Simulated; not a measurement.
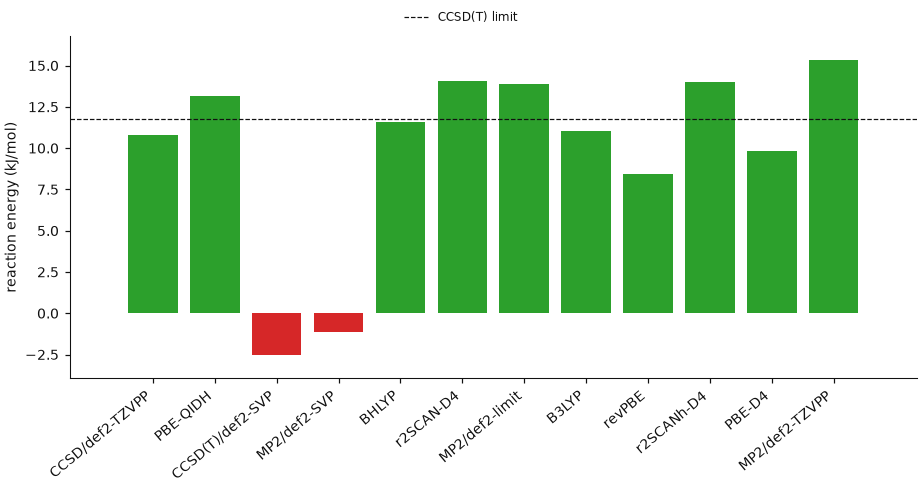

Electronic reaction energy of ZrH₃S₃Cl ([SH][Zr]([SH])([SH])[Cl]) + CH₅AlOSi (O[SiH]1[CH2][AlH]1) → ZrH₄S₃O ([OH][Zr]([SH])([SH])[SH]) + CH₄AlClSi (Cl[SiH]1[CH2][AlH]1) (SMILES in brackets) at several levels (functionals in def2-TZVPP unless a basis is named), isolated molecules at PBE0-D4 triple-zeta geometries, minima by their frequencies, no zero-point or thermal terms. The line is frozen-core CCSD(T) at the basis limit (MP2 extrapolated from triple and quadruple zeta, plus CCSD(T) less MP2 in a smaller set). PBE-QIDH holds a correlation term that converges slowly with the basis, so part of the distance to the limit is basis error. No dispersion term is added to PBE-QIDH, BHLYP, B3LYP and revPBE. The distance of CCSD/def2-TZVPP, CCSD(T)/def2-SVP, MP2/def2-SVP and MP2/def2-TZVPP to the limit includes basis error. Core potentials past Kr.

What range do the values span, the line included?

From −2.5 kJ/mol (CCSD(T)/def2-SVP) to 15.3 kJ/mol (MP2/def2-TZVPP).

Which level comes closest to the line (CCSD(T) limit), and which misses most?

Closest BHLYP (11.6 kJ/mol), against 11.8 kJ/mol; farthest CCSD(T)/def2-SVP (−2.5 kJ/mol).

Note: outer-core shells are correlated without core-valence functions, which makes the correlated values less sure.
